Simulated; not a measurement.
# Li interstitial in BN: how the atoms around it move

A Li interstitial in BN, a crystal with space group F4̄3m: charge state +1, in a supercell of 129 atoms. The atoms were relaxed with r²SCAN.

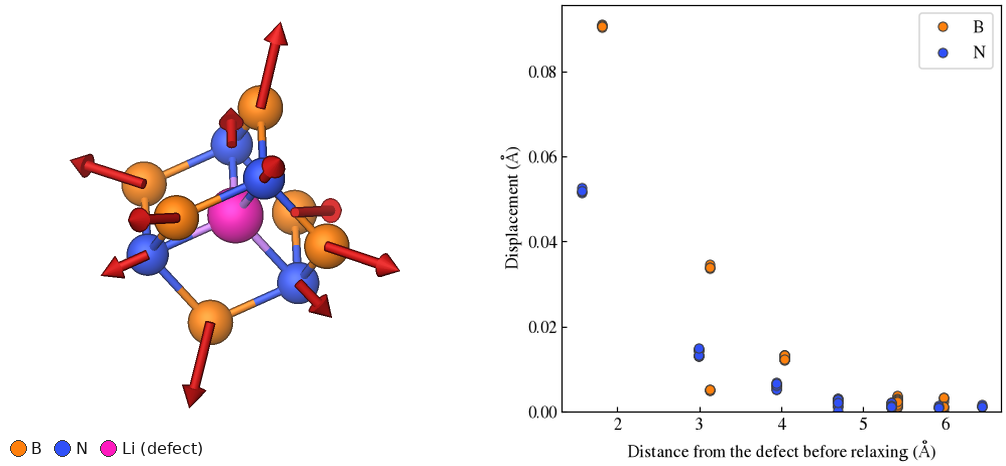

Left: the surroundings of the defect before relaxing, with arrows 16 times as long as the displacements. Right: how far each other atom moves.

The nearest neighbours of the Li atom are four N. Their distance from it grows from 1.56 to 1.61 Å on average. The largest displacement of another atom is 0.09 Å; beyond 5.1 Å, half the shortest distance between a defect and its periodic image, no atom moves by more than 0.01 Å.

Cost of the run (relaxation of atoms, r2SCAN, LiB64N64, 129 atoms, charge +1, k-mesh 1×1×1, cutoff 500 eV): 2.9 min of wall time on 4 threads of Arm Neoverse V1, shared host.
